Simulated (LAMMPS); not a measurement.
**Geometry relaxation, with input and output: BN**

The run: geometry relaxation of BN (P6₃mc, 8 atoms in the cell). Method and program: classical potential BN.extep (style extep) (LAMMPS 22 Jul 2025 update 4).

The structure was built on a prototype by a generator. The geometry comes from this level: r2SCAN.

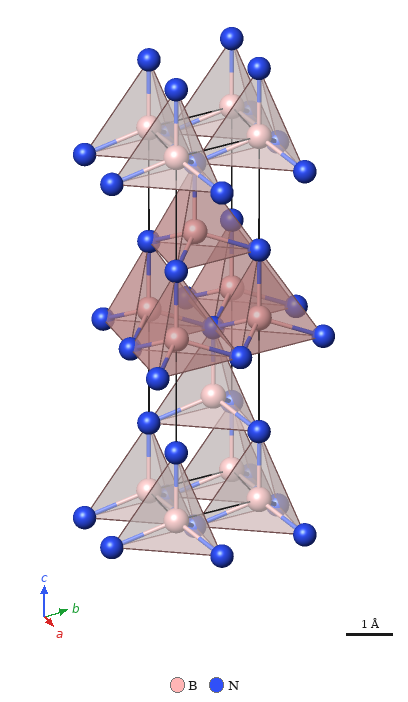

Fig. 1: The starting structure (polyhedral view of the cell of the calculation, seen slightly off an axis; polyhedra are completed across the faces of the cell).

## Input file
```
units metal
boundary p p p
atom_style atomic
read_data data.lmp
pair_style extep
pair_coeff * * BN.extep B N
thermo_style custom step pe press pxx pyy pzz pyz pxz pxy vol fmax
thermo_modify format float %.8f
dump 1 all custom 10 dump.lmp id type x y z fx fy fz
dump_modify 1 sort id format float %.8f
thermo 10
fix 1 all box/relax tri 0.0 vmax 0.001
min_style cg
minimize 0.0 1.0e-6 400 4000
minimize 0.0 1.0e-6 400 4000
unfix 1
undump 1
write_dump all custom end.lmp id type x y z modify sort id format float %.8f
run 0
```

## File data.lmp
```
crystal

8 atoms
2 atom types

0.0 2.54799759 xlo xhi
0.0 2.20663064 ylo yhi
0.0 8.37536060 zlo zhi
-1.27399879 -0.00000000 0.00000000 xy xz yz

Masses

1 10.8100
2 14.0070

Atoms

1 1 -1.27399879 2.20663064 0.00326163
2 1 -0.00000000 1.47108709 2.09123712
3 1 2.54799759 0.00000000 4.19094193
4 1 1.27399879 0.73554355 6.27891742
5 2 1.27399879 2.20663064 1.56610733
6 2 -0.00000000 1.47108709 3.66783445
7 2 0.00000000 0.00000000 5.75378762
8 2 1.27399879 0.73554355 7.85551475
```

Hardware: 1 thread of Arm Neoverse V2, 24 GiB of memory available, shared host.

Launch command:
```bash
lmp -in in.lmp -log none -nocite
```

## The program's output
```
using 1 OpenMP thread(s) per MPI task
Reading data file ...
  triclinic box = (0 0 0) to (2.5479976 2.2066306 8.3753606) with tilt (-1.2739988 -0 0)
WARNING: Triclinic box skew is large. LAMMPS will run inefficiently. (src/src/domain.cpp:221)
  1 by 1 by 1 MPI processor grid
  reading atoms ...
  8 atoms
  read_data CPU = 0.000 seconds
Neighbor list info ...
  max neighbors/atom: 2000, page size: 100000
  master list distance cutoff = 4.2
  ghost atom cutoff = 4.2
  binsize = 2.1, bins = 2 2 4
  1 neighbor lists, perpetual/occasional/extra = 1 0 0
  (1) pair extep, perpetual
      attributes: full, newton on, ghost
      pair build: full/bin/ghost
      stencil: full/ghost/bin/3d
      bin: standard
Setting up cg style minimization ...
  Unit style    : metal
  Current step  : 0
WARNING: Energy due to 6 extra global DOFs will be included in minimizer energies
 (src/src/min.cpp:222)
Per MPI rank memory allocation (min/avg/max) = 4.201 | 4.201 | 4.201 Mbytes
   Step         PotEng         Press           Pxx            Pyy            Pzz            Pyz            Pxz            Pxy           Volume          Fmax
         0  -53.84327696 -165132.75142456 -145074.12410702 -145074.10404297 -205250.02612370 0.00000000 -0.00323753 -0.00076604 47.09037747 0.27001903
        10  -53.93227407 -80254.15689779 -69868.32832217 -69868.44276735 -101025.69960386 -0.00003112 -0.00302067 13714.92656836 45.96959088 0.20585485
        20  -53.95940398 288.82071625 487.18588255 482.87096777 -103.59470156 0.00000670 -0.00093338 2657.03822934 45.01902211 0.11110249
        30  -53.95999967 2.01603846 0.04267353 -0.04780777 6.05324962 -0.00000101 -0.00005104 -1.23367996 45.02179806 0.00010362
        40  -53.95999967 -0.02722418 0.09519421 -0.17472587 -0.00214087 0.00000012 -0.00000028 -0.11119519 45.02182093 0.00000148
        50  -53.95999967 0.00051668 -0.03987450 0.04132747 0.00009705 -0.00000000 0.00000283 0.00118339 45.02182062 0.00000030
        57  -53.95999967 0.00027068 0.01030423 -0.00957764 0.00008544 -0.00000000 0.00000012 -0.01793952 45.02182062 0.00000025
Loop time of 0.00524176 on 1 procs for 57 steps with 8 atoms

97.1% CPU use with 1 MPI tasks x 1 OpenMP threads

Minimization stats:
  Stopping criterion = force tolerance
  Energy initial, next-to-last, final =
     -53.8432769576565  -53.9599996729895  -53.9599996729895
  Force two-norm initial, final = 8.545115 8.7852183e-07
  Force max component initial, final = 6.032607 5.8961124e-07
  Final line search alpha, max atom move = 1 5.8961124e-07
  Iterations, force evaluations = 57 93

MPI task timing breakdown:
Section |  min time  |  avg time  |  max time  |%varavg| %total
---------------------------------------------------------------
Pair    | 0.0044961  | 0.0044961  | 0.0044961  |   0.0 | 85.78
Neigh   | 0          | 0          | 0          |   0.0 |  0.00
Comm    | 0.00010225 | 0.00010225 | 0.00010225 |   0.0 |  1.95
Output  | 0.00015642 | 0.00015642 | 0.00015642 |   0.0 |  2.98
Modify  | 0          | 0          | 0          |   0.0 |  0.00
Other   |            | 0.000487   |            |       |  9.29

Nlocal:              8 ave           8 max           8 min
Histogram: 1 0 0 0 0 0 0 0 0 0
Nghost:            336 ave         336 max         336 min
Histogram: 1 0 0 0 0 0 0 0 0 0
Neighs:              0 ave           0 max           0 min
Histogram: 1 0 0 0 0 0 0 0 0 0
FullNghs:          380 ave         380 max         380 min
Histogram: 1 0 0 0 0 0 0 0 0 0

Total # of neighbors = 380
Ave neighs/atom = 47.5
Neighbor list builds = 0
Dangerous builds = 0
Setting up cg style minimization ...
  Unit style    : metal
  Current step  : 57
WARNING: Energy due to 6 extra global DOFs will be included in minimizer energies
 (src/src/min.cpp:222)
Per MPI rank memory allocation (min/avg/max) = 5.452 | 5.452 | 5.452 Mbytes
   Step         PotEng         Press           Pxx            Pyy            Pzz            Pyz            Pxz            Pxy           Volume          Fmax
        57  -53.95999967 0.00027069 0.01030423 -0.00957764 0.00008547 0.00000000 0.00000013 -0.01793952 45.02182062 0.00000025
        58  -53.95999967 -0.00031486 -0.00728651 0.00628969 0.00005225 0.00000000 0.00000012 0.00009439 45.02182063 0.00000013
Loop time of 0.00022348 on 1 procs for 1 steps with 8 atoms

100.2% CPU use with 1 MPI tasks x 1 OpenMP threads

Minimization stats:
  Stopping criterion = force tolerance
  Energy initial, next-to-last, final =
     -53.9599996729894  -53.9599996729894  -53.9599996729895
  Force two-norm initial, final = 8.7116557e-07 4.2828642e-07
  Force max component initial, final = 5.820936e-07 2.047538e-07
  Final line search alpha, max atom move = 1 2.047538e-07
  Iterations, force evaluations = 1 2

MPI task timing breakdown:
Section |  min time  |  avg time  |  max time  |%varavg| %total
---------------------------------------------------------------
Pair    | 0.00018156 | 0.00018156 | 0.00018156 |   0.0 | 81.24
Neigh   | 0          | 0          | 0          |   0.0 |  0.00
Comm    | 3.471e-06  | 3.471e-06  | 3.471e-06  |   0.0 |  1.55
Output  | 0          | 0          | 0          |   0.0 |  0.00
Modify  | 0          | 0          | 0          |   0.0 |  0.00
Other   |            | 3.845e-05  |            |       | 17.21

Nlocal:              8 ave           8 max           8 min
Histogram: 1 0 0 0 0 0 0 0 0 0
Nghost:            336 ave         336 max         336 min
Histogram: 1 0 0 0 0 0 0 0 0 0
Neighs:              0 ave           0 max           0 min
Histogram: 1 0 0 0 0 0 0 0 0 0
FullNghs:          380 ave         380 max         380 min
Histogram: 1 0 0 0 0 0 0 0 0 0

Total # of neighbors = 380
Ave neighs/atom = 47.5
Neighbor list builds = 0
Dangerous builds = 0
WARNING: No fixes with time integration, atoms won't move
Setting up Verlet run ...
  Unit style    : metal
  Current step  : 58
  Time step     : 0.001
Per MPI rank memory allocation (min/avg/max) = 3.076 | 3.076 | 3.076 Mbytes
   Step         PotEng         Press           Pxx            Pyy            Pzz            Pyz            Pxz            Pxy           Volume          Fmax
        58  -53.95999967 -0.00031485 -0.00728650 0.00628970 0.00005225 -0.00000000 0.00000012 0.00009438 45.02182063 0.00000013
Loop time of 1.577e-06 on 1 procs for 0 steps with 8 atoms

126.8% CPU use with 1 MPI tasks x 1 OpenMP threads

MPI task timing breakdown:
Section |  min time  |  avg time  |  max time  |%varavg| %total
---------------------------------------------------------------
Pair    | 0          | 0          | 0          |   0.0 |  0.00
Neigh   | 0          | 0          | 0          |   0.0 |  0.00
Comm    | 0          | 0          | 0          |   0.0 |  0.00
Output  | 0          | 0          | 0          |   0.0 |  0.00
Modify  | 0          | 0          | 0          |   0.0 |  0.00
Other   |            | 1.577e-06  |            |       |100.00

Nlocal:              8 ave           8 max           8 min
Histogram: 1 0 0 0 0 0 0 0 0 0
Nghost:            336 ave         336 max         336 min
Histogram: 1 0 0 0 0 0 0 0 0 0
Neighs:              0 ave           0 max           0 min
Histogram: 1 0 0 0 0 0 0 0 0 0
FullNghs:          380 ave         380 max         380 min
Histogram: 1 0 0 0 0 0 0 0 0 0

Total # of neighbors = 380
Ave neighs/atom = 47.5
Neighbor list builds = 0
Dangerous builds = 0
```

## Trajectory as extended XYZ (Å, eV, eV/Å), 8 frames, from step=0 to step=58
```
8
Lattice="2.5480 0.0000 0.0000 -1.2740 2.2066 0.0000 0.0000 0.0000 8.3754" Properties=species:S:1:pos:R:3:forces:R:3 step=0 energy=-53.84328 pressure_GPa=-16.51
B     0.0000    0.0000    0.0033    0.0000   0.0000  -0.0404
B     0.0000    1.4711    2.0912    0.0000   0.0000   0.2236
B     0.0000    0.0000    4.1909    0.0000   0.0000  -0.0404
B     1.2740    0.7355    6.2789    0.0000   0.0000   0.2236
N     2.5480    0.0000    1.5661    0.0000   0.0000   0.0868
N     0.0000    1.4711    3.6678    0.0000   0.0000  -0.2700
N     0.0000    0.0000    5.7538    0.0000   0.0000   0.0868
N     1.2740    0.7355    7.8555    0.0000   0.0000  -0.2700
8
Lattice="2.5302 0.0000 0.0000 -1.2726 2.1912 0.0000 0.0000 0.0000 8.2916" Properties=species:S:1:pos:R:3:forces:R:3 step=10 energy=-53.93227 pressure_GPa=-8.03
B     0.0089    0.0077    0.0450   -0.0455  -0.0004  -0.0977
B     0.0039    1.4685    2.1126   -0.0530  -0.0004   0.1630
B     0.0090    0.0077    4.1908    0.0455   0.0004  -0.0977
B     1.2716    0.7381    6.2584    0.0530   0.0004   0.1630
N     2.5391    0.0077    1.5926    0.0454   0.0004   0.1405
N     0.0039    1.4685    3.6725   -0.0531  -0.0004  -0.2059
N     0.0089    0.0077    5.7384   -0.0454  -0.0004   0.1405
N     1.2716    0.7381    7.8183    0.0531   0.0004  -0.2059
8
Lattice="2.5152 0.0000 0.0000 -1.2600 2.1782 0.0000 0.0000 0.0000 8.2173" Properties=species:S:1:pos:R:3:forces:R:3 step=20 energy=-53.95940 pressure_GPa=0.03
B     0.0160    0.0142    0.0806    0.0165   0.0001  -0.0879
B     0.0143    1.4663    2.1324    0.0108   0.0001   0.0517
B     0.0168    0.0142    4.1893   -0.0165  -0.0001  -0.0879
B     1.2737    0.7403    6.2411   -0.0108  -0.0001   0.0517
N     2.5320    0.0142    1.6177   -0.0164  -0.0001   0.1111
N     0.0143    1.4663    3.6755    0.0108   0.0001  -0.0749
N     0.0160    0.0142    5.7264    0.0164   0.0001   0.1111
N     1.2737    0.7403    7.7842   -0.0108  -0.0001  -0.0749
8
Lattice="2.5155 0.0000 0.0000 -1.2578 2.1785 0.0000 0.0000 0.0000 8.2156" Properties=species:S:1:pos:R:3:forces:R:3 step=30 energy=-53.96000 pressure_GPa=0.00
B     0.0162    0.0141    0.0799   -0.0001   0.0000   0.0001
B     0.0162    1.4664    2.1338   -0.0001   0.0000   0.0000
B     0.0162    0.0141    4.1877    0.0001   0.0000   0.0001
B     1.2740    0.7402    6.2416    0.0001   0.0000   0.0000
N     2.5318    0.0141    1.6203    0.0001   0.0000  -0.0001
N     0.0162    1.4664    3.6742   -0.0001   0.0000   0.0000
N     0.0162    0.0141    5.7281   -0.0001   0.0000  -0.0001
N     1.2740    0.7402    7.7820    0.0001   0.0000   0.0000
8
Lattice="2.5155 0.0000 0.0000 -1.2578 2.1785 0.0000 0.0000 0.0000 8.2156" Properties=species:S:1:pos:R:3:forces:R:3 step=40 energy=-53.96000 pressure_GPa=-0.00
B     0.0162    0.0141    0.0799    0.0000   0.0000   0.0000
B     0.0162    1.4664    2.1338    0.0000   0.0000   0.0000
B     0.0162    0.0141    4.1877    0.0000   0.0000   0.0000
B     1.2740    0.7402    6.2416    0.0000   0.0000   0.0000
N     2.5318    0.0141    1.6203    0.0000   0.0000   0.0000
N     0.0162    1.4664    3.6742    0.0000   0.0000   0.0000
N     0.0162    0.0141    5.7281    0.0000   0.0000   0.0000
N     1.2740    0.7402    7.7820    0.0000   0.0000   0.0000
8
Lattice="2.5155 0.0000 0.0000 -1.2578 2.1785 0.0000 0.0000 0.0000 8.2156" Properties=species:S:1:pos:R:3:forces:R:3 step=50 energy=-53.96000 pressure_GPa=0.00
B     0.0162    0.0141    0.0799    0.0000   0.0000   0.0000
B     0.0162    1.4664    2.1338    0.0000   0.0000   0.0000
B     0.0162    0.0141    4.1877    0.0000   0.0000   0.0000
B     1.2740    0.7402    6.2416    0.0000   0.0000   0.0000
N     2.5318    0.0141    1.6203    0.0000   0.0000   0.0000
N     0.0162    1.4664    3.6742    0.0000   0.0000   0.0000
N     0.0162    0.0141    5.7281    0.0000   0.0000   0.0000
N     1.2740    0.7402    7.7820    0.0000   0.0000   0.0000
8
Lattice="2.5155 0.0000 0.0000 -1.2578 2.1785 0.0000 0.0000 0.0000 8.2156" Properties=species:S:1:pos:R:3:forces:R:3 step=57 energy=-53.96000 pressure_GPa=0.00
B     0.0162    0.0141    0.0799    0.0000   0.0000   0.0000
B     0.0162    1.4664    2.1338    0.0000   0.0000   0.0000
B     0.0162    0.0141    4.1877    0.0000   0.0000   0.0000
B     1.2740    0.7402    6.2416    0.0000   0.0000   0.0000
N     2.5318    0.0141    1.6203    0.0000   0.0000   0.0000
N     0.0162    1.4664    3.6742    0.0000   0.0000   0.0000
N     0.0162    0.0141    5.7281    0.0000   0.0000   0.0000
N     1.2740    0.7402    7.7820    0.0000   0.0000   0.0000
8
Lattice="2.5155 0.0000 0.0000 -1.2578 2.1785 0.0000 0.0000 0.0000 8.2156" Properties=species:S:1:pos:R:3:forces:R:3 step=58 energy=-53.96000 pressure_GPa=-0.00
B     0.0162    0.0141    8.2955    0.0000   0.0000   0.0000
B     0.0162    1.4664    2.1338    0.0000   0.0000   0.0000
B     1.2740    2.1926    4.1877    0.0000   0.0000   0.0000
B     1.2740    0.7402    6.2416    0.0000   0.0000   0.0000
N     1.2740    2.1926    1.6203    0.0000   0.0000   0.0000
N     0.0162    1.4664    3.6742    0.0000   0.0000   0.0000
N     0.0162    0.0141    5.7281    0.0000   0.0000   0.0000
N     1.2740    0.7402    7.7820    0.0000   0.0000   0.0000
```

## Results in brief

- outcome: converged
- space group (tolerance 0.01 Å): P6₃mc (186)
- potential energy: −53.9600 eV
- pressure: 0.00 GPa
- final volume: 45.02 Å³
- final cell: a = 2.516 Å, b = 2.516 Å, c = 8.216 Å, α = 90.00°, β = 90.00°, γ = 120.00°
- peak memory: 0.03 GiB

Cost: the LAMMPS run behind this (8 atoms in its input) took 0.12 s of wall time on one thread of Arm Neoverse V2. The machine was shared with other jobs.
